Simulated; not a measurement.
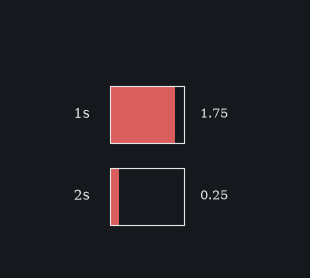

Fig. 1: The outer shells as the input fills them: a box for each of the 2l + 1 orbitals, shaded by the share of the shell that is filled, with the electron count at the right.

## Atomic calculation, with input and output: N⁵⁺

- system: N⁵⁺, configuration 1s1.75 2s0.25.
- method: non-relativistic Kohn-Sham, TPSS, spin-polarised, spherical densities, point nucleus (a radial solver)

### Outcome

```tsv
quantity	value
outcome	not converged
total energy	−41.001561 hartree
kinetic energy	40.961672 hartree
electron–nucleus energy	−85.269884 hartree
Hartree energy	7.005484 hartree
exchange–correlation energy	−3.698833 hartree
SCF iterations	132
hardware	1 CPU thread, shared host
wall time	1.1 s
```

### What went wrong

The run did not meet its convergence test in 132 iterations, so its last values are not results.

### Input file
```
Z 7
configuration 1s1.75 2s0.25
relativity non-relativistic
functional tpss,tpss
spin polarised
nucleus point
```

Energies in input and log are in hartree, lengths in bohr.

The run was one of a batch that the task file lists, launched with:
```bash
python <driver script> task.json out
```

### Log
```
1s      1   1.0000         -19.60543858
2s      1   0.2500          -4.06224767
1s      2   0.7500         -19.34358186
2s      2   0.0000          -5.19386765
Etot -41.00156121149121
Ekin 40.96167197084973
Encl -85.26988371964697
Eh 7.005483590743722
Exc -3.698833053437686
err 1102726.1962132012
it 132
```
